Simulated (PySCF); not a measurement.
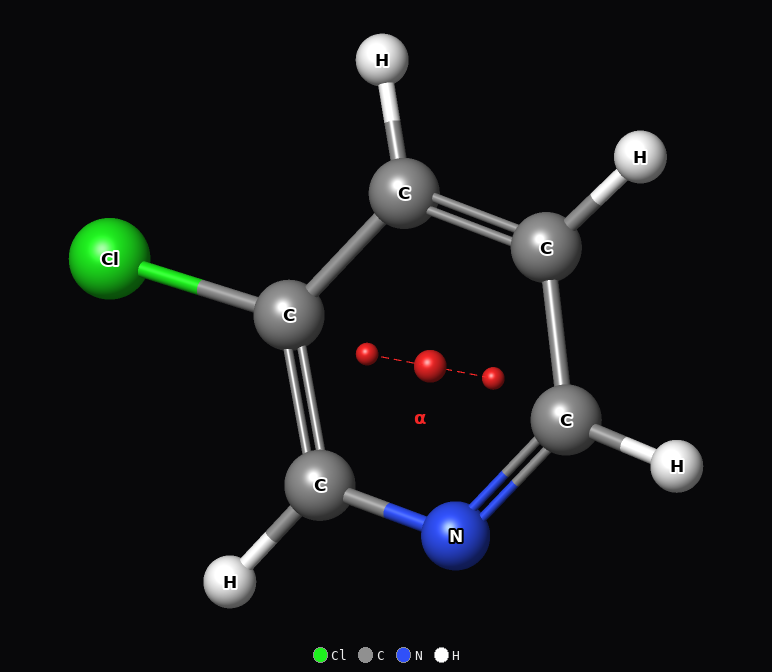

The small points mark where nucleus-independent chemical shifts (NICS) were computed: at the centre of each lettered ring and 1 Å above and below it. Computed geometry: PBE0-D3(BJ)/def2-SVP optimisation. No frequency run is at hand to confirm it as a minimum. Method: GIAO KT2/pcSseg-1 NMR shielding, non-relativistic, gas phase (PySCF 2.14.0).

Give NICS(0), NICS(1) and the out-of-plane component NICS(1)zz for each ring (means of the two sides).

| ring | members | NICS(0) | NICS(1) | NICS(1)zz |
| --- | --- | --- | --- | --- |
| α | C5N | −7.8 | −10.5 | −26.0 |

Values in ppm.

Question: What do the values say about the ring currents?

Answer: Ring α: diatropic, as in an aromatic ring. NICS is one index among several.

The KT2/pcSseg-1 NMR shielding run behind this (11 atoms in its input) took 30 s of wall time on one thread (processor not recorded).
